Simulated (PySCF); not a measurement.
C$_{2}$H$_{3}$F$_{3}$O$_{2}$S: spin–spin coupling calculation

System: C$_{2}$H$_{3}$F$_{3}$O$_{2}$S, SMILES CS(=O)(=O)C(F)(F)F.
Method: HSE06/6-311+G(2d,p) indirect spin-spin coupling, non-relativistic, gas phase (PySCF 2.14.0).

The geometry comes from this level: GFN2-xTB. Figures and captions count atoms from 1; the log counts them from 0 in places.

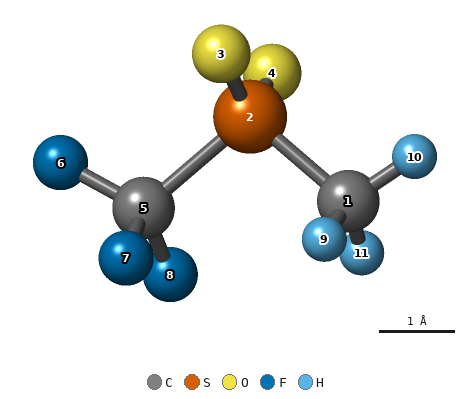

The structure as given in the input (ball-and-stick view, seen at a tilt; atoms are numbered from 1 in the order of the input). Bond lengths as drawn: C–F 1.32 to 1.33 Å, C–H 1.08 Å, C–S 1.80 to 1.89 Å and O–S 1.42 Å.

Input file:
```
{"job": {"kind": "j", "xc": "HSE06", "basis": "6-311+G(2d,p)"}, "charge": 0, "multiplicity": 1}
C     -1.306571    -0.345169    -0.578059
S     -0.102032    -0.413903     0.757485
O     -0.571865     0.301496     1.896711
O      0.399077    -1.738340     0.916108
C      1.303406     0.613559     0.012062
F      2.333979     0.715021     0.830507
F      0.850622     1.834188    -0.275903
F      1.702813     0.050176    -1.128444
H     -1.566270     0.692628    -0.742977
H     -2.175703    -0.908079    -0.259003
H     -0.862030    -0.798906    -1.454448
```

The first line tells a small driver script what to run in PySCF; the rest is the geometry in Å.

Launch command:
```bash
OMP_NUM_THREADS=1 python <driver script> task.json out
```

The program's output:
```
coarse grid: 11088 points
cycle   1  E = -925.3278309512  dE =  2.024e+00  |g| = 1.462e+00  |ddm| = 3.173e+00
cycle   2  E = -923.7508906102  dE =  1.577e+00  |g| = 3.290e+00  |ddm| = 4.768e+00
cycle   3  E = -925.6842462787  dE = -1.933e+00  |g| = 2.679e-01  |ddm| = 4.132e+00
cycle   4  E = -925.6923821832  dE = -8.136e-03  |g| = 1.871e-01  |ddm| = 4.090e-01
cycle   5  E = -925.6981550487  dE = -5.773e-03  |g| = 3.177e-02  |ddm| = 1.479e-01
cycle   6  E = -925.6983543355  dE = -1.993e-04  |g| = 7.400e-03  |ddm| = 3.976e-02
cycle   7  E = -925.6983625089  dE = -8.173e-06  |g| = 2.302e-03  |ddm| = 6.153e-03
final grid: 107512 points
cycle   8  E = -925.7252772319  dE = -7.402e-05  |g| = 1.277e-02  |ddm| = 4.695e-02
cycle   9  E = -925.7252521087  dE =  2.512e-05  |g| = 1.724e-02  |ddm| = 1.626e-02
cycle  10  E = -925.7252976839  dE = -4.558e-05  |g| = 2.978e-03  |ddm| = 1.205e-02
cycle  11  E = -925.7252989956  dE = -1.312e-06  |g| = 1.094e-03  |ddm| = 3.178e-03
cycle  12  E = -925.7252991995  dE = -2.039e-07  |g| = 2.038e-04  |ddm| = 9.755e-04
cycle  13  E = -925.7252992057  dE = -6.244e-09  |g| = 8.495e-05  |ddm| = 2.196e-04
cycle  14  E = -925.7252992069  dE = -1.167e-09  |g| = 3.292e-05  |ddm| = 8.502e-05
cycle  15  E = -925.7252992071  dE = -2.012e-10  |g| = 5.426e-06  |ddm| = 3.147e-05
```

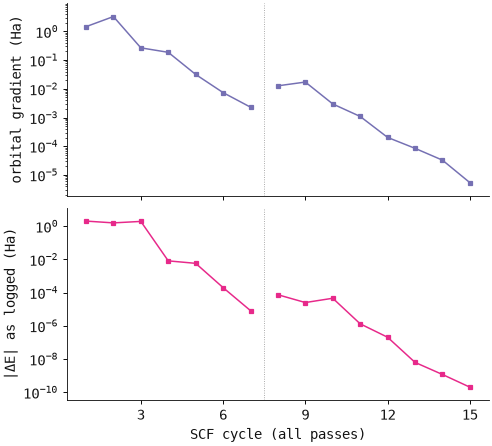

Convergence of the self-consistent field: orbital gradient and size of the energy change against the SCF cycle. The dotted line marks the change from a coarse to the final integration grid. The first 7 cycles use a coarse grid, the final grid takes over at cycle 8, and the field converges after 15 cycles in all.

```
converged SCF energy = -925.7252992071

Indirect spin-spin couplings (Hz)
  i      j    bonds     total        FC       PSO       DSO        SD
  0 C    1 S    1     -3.247    -2.384    -0.936     0.072         -
  0 C    2 O    2      0.945    -0.100     1.006     0.039         -
  0 C    3 O    2      0.943    -0.103     1.007     0.039         -
  0 C    4 C    2     14.122    14.076    -0.033     0.079         -
  0 C    5 F    3      3.470     2.538     1.006    -0.386     0.312
  0 C    6 F    3     -0.609    -0.918     0.551     0.132    -0.375
  0 C    7 F    3     -0.665    -0.974     0.553     0.131    -0.375
  0 C    8 H    1    126.420   124.813     0.667     0.939         -
  0 C    9 H    1    127.820   126.223     0.710     0.886         -
  0 C   10 H    1    126.390   124.783     0.668     0.939         -
  1 S    4 C    1     12.736    12.968    -0.347     0.115         -
  1 S    5 F    2     15.492    12.785    -0.523     0.056     3.174
  1 S    6 F    2     14.395    13.279    -1.017     0.070     2.063
  1 S    7 F    2     14.458    13.336    -1.017     0.070     2.069
  1 S    8 H    2     -0.759    -0.698    -0.123     0.061         -
  1 S    9 H    2     -2.736    -2.699    -0.088     0.051         -
  1 S   10 H    2     -0.758    -0.696    -0.123     0.061         -
  2 O    4 C    2     -1.396    -1.361    -0.016    -0.019         -
  2 O    5 F    3     -1.175    -0.198    -0.725     0.010    -0.262
  2 O    6 F    3     -0.144    -0.354    -0.388    -0.026     0.624
  2 O    7 F    3     -4.172     1.439    -1.803     0.294    -4.101
  2 O    8 H    3     -0.003    -0.019     0.010     0.006         -
  2 O    9 H    3      0.239     0.040     0.126     0.073         -
  2 O   10 H    3     -0.878    -1.363     0.101     0.384         -
  3 O    4 C    2     -1.391    -1.355    -0.016    -0.019         -
  3 O    5 F    3     -1.168    -0.191    -0.723     0.011    -0.265
  3 O    6 F    3     -4.189     1.435    -1.817     0.294    -4.099
  3 O    7 F    3     -0.147    -0.355    -0.379    -0.026     0.614
  3 O    8 H    3     -0.881    -1.366     0.102     0.383         -
  3 O    9 H    3      0.241     0.042     0.124     0.075         -
  3 O   10 H    3     -0.005    -0.020     0.011     0.004         -
  4 C    5 F    1   -404.496  -368.458   -41.969     1.589     4.342
  4 C    6 F    1   -387.127  -358.015   -36.816     1.607     6.097
  4 C    7 F    1   -387.173  -358.017   -36.852     1.607     6.089
  4 C    8 H    3     -1.845    -1.884    -0.266     0.304         -
  4 C    9 H    3      5.279     5.381     0.195    -0.297         -
  4 C   10 H    3     -1.850    -1.889    -0.264     0.302         -
  5 F    6 F    2     20.261    19.834   -43.347    -0.151    43.925
  5 F    7 F    2     20.123    19.688   -43.349    -0.152    43.936
  5 F    8 H    4     -1.608    -0.991     0.835    -1.287    -0.165
  5 F    9 H    4      3.943     4.201     1.206    -1.714     0.249
  5 F   10 H    4     -1.605    -0.988     0.839    -1.290    -0.166
  6 F    7 F    2     26.420    26.901   -44.983    -0.048    44.551
  6 F    8 H    4      2.530     2.621    -1.767     1.657     0.020
  6 F    9 H    4     -0.626    -0.410     0.939    -1.105    -0.049
  6 F   10 H    4     -0.150    -0.301     0.378    -0.024    -0.203
  7 F    9 H    4     -0.672    -0.453     0.940    -1.110    -0.049
  7 F   10 H    4      2.423     2.507    -1.744     1.641     0.019
  8 H    9 H    2    -14.604   -14.662     2.196    -2.138         -
  8 H   10 H    2    -11.625   -11.679     2.163    -2.109         -
  9 H   10 H    2    -14.606   -14.665     2.195    -2.137         -
```

Key numbers:

```json
{"quantity": "outcome", "value": "converged"}
{"quantity": "total energy", "value": "−925.725299 hartree"}
{"quantity": "HOMO", "value": "−8.87 eV"}
{"quantity": "LUMO", "value": "−0.37 eV"}
{"quantity": "dipole moment", "value": "3.82 D"}
{"quantity": "hardware", "value": "1 CPU thread, shared host"}
{"quantity": "wall time", "value": "79 s"}
{"quantity": "peak memory", "value": "1.2 GiB"}
```

Remarks:

Settings chosen away from the usual ones: HSE06/6-311+G(2d,p).

Hardware: one thread of Intel Xeon at 2.6 GHz. The machine was shared with other jobs.
